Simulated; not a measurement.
System: a slab cut from RaSi (slab content Ra₄Si₄), space group Cmcm (No. 63) (cell built by us, not taken from a database).

Structure:
```
CELL_PARAMETERS angstrom
2.58050 -6.27680 0.00000
2.58050 6.27680 0.00000
0.00000 0.00000 4.19550
ATOMIC_POSITIONS crystal
Ra 0.85835 0.14165 0.25000
Ra 0.14165 0.85835 0.75000
Si 0.55565 0.44435 0.25000
Si 0.44435 0.55565 0.75000
```

Computed with an electronic-structure code: spacing and rumpling of the atomic planes of a slab cut from the relaxed bulk cell along the Miller plane (conventional indices), bottom to top, after all atoms relax, plane waves with PAW datasets, Γ-centred k mesh. Level: PBE, no spin polarisation.

- space group in which the indices count: 63
- Miller index h: 0
- Miller index k: 1
- Miller index l: 0
- top plane: Ra
- bottom plane: Ra
- planes: 8
- surface cell: (1, 1)
- slab thickness as cut: 9.83 Å
- vacuum: 15 Å
- surface area: 21.65 Å²
- surface a: 4.196 Å
- surface b: 5.161 Å
- surface angle: 90 °
- slab atoms: 8
- wave cutoff: 600 eV
- k mesh: 8×7×1
- occupations: Gaussian
- smearing width: 0.1 eV
- boundary: dipole corrected

Describe the result: the spacing change of each pair of planes. The cases: 1–2; 2–3; 3–4; 4–5; 5–6; 6–7; 7–8.

The least value, −0.014 Å, is that of 3–4 and 5–6, and the largest, 0.012 Å, that of 1–2 and 7–8. In rising order: 3–4 (−0.014), 5–6 (−0.014), 2–3 (−0.011), 6–7 (−0.011), 4–5 (0.003), 1–2 (0.012), 7–8 (0.012), in Å. The spacing to next, in Å, is 1.091 for 1–2, 1.387 for 2–3, 1.066 for 3–4, 2.723 for 4–5, 1.066 for 5–6, 1.387 for 6–7 and 1.091 for 7–8. The content of the two planes is Ra and Si for 1–2, Si and Si for 2–3, Si and Ra for 3–4, Ra and Ra for 4–5, Ra and Si for 5–6, Si and Si for 6–7 and Si and Ra for 7–8.

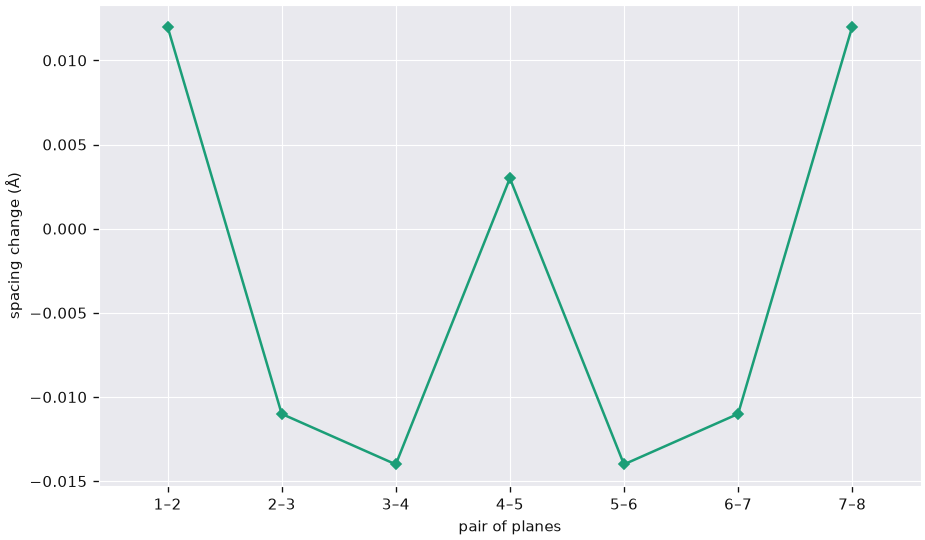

Caveats: electrons spill into the vacuum; k mesh lowers the symmetry in the bulk run; no spin-orbit coupling, which matters for these elements; xc potential rough in thin density.

Wall times: PBE single point (2 runs, 4 to 8 atoms), 20 s to 2.4 min each; PBE fixed-volume relaxation (4 atoms), 2.4 min; PBE relaxation (8 atoms), 4 min. They ran on 2 threads of Arm Neoverse V1. Launch command: `dft run input.yaml --threads 2 --pin off --max-ram 5632MiB --backend cpu --events-out ev --progress --plain --runs-dir out`. This isn't a like-for-like benchmark. The hosts were shared, so the times are rough. The program was a development build.
